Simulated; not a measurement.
# Bands of As along high-symmetry lines

A single layer of As with a hexagonal cell, 1.4 Å from its lowest to its highest nuclei, a = 3.580 Å in the plane. These bands were computed with PBE (a plane-wave cutoff of 420 eV and 6 × 6 × 1 k-points). Dots are the computed points. Zero is the top of the valence band.

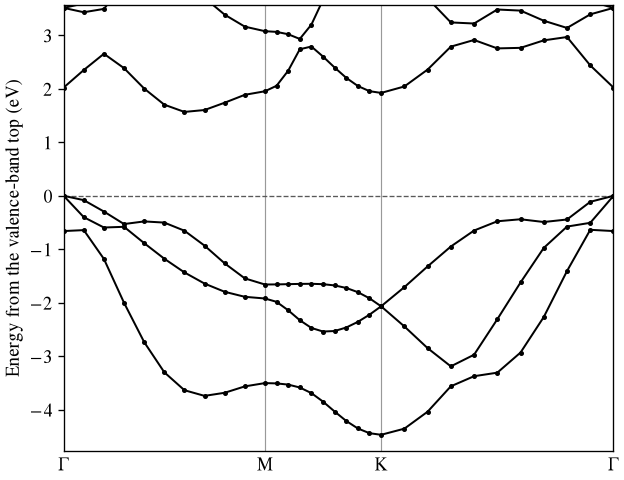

## Exercises

1. Where on the path does the valence band peak?
2. Where does the lowest empty state lie?
3. Is the gap on this path direct, and how large is it?

## Answers

1. At Γ.
2. Between M and Γ (about 40 % of the way from M).
3. Indirect, 1.57 eV; the smallest vertical gap is 2.02 eV.

PBE as a rule gives too small a gap, so the measured one is probably larger. The run leaves out spin–orbit coupling, which splits some of these bands by up to a few tenths of an eV.

Cost of the run (SCF and bands, PBE, As, 2 atoms, k-mesh 6×6×1, cutoff 420 eV): 1.6 s of wall time on 4 threads of Arm Neoverse V2, shared host.
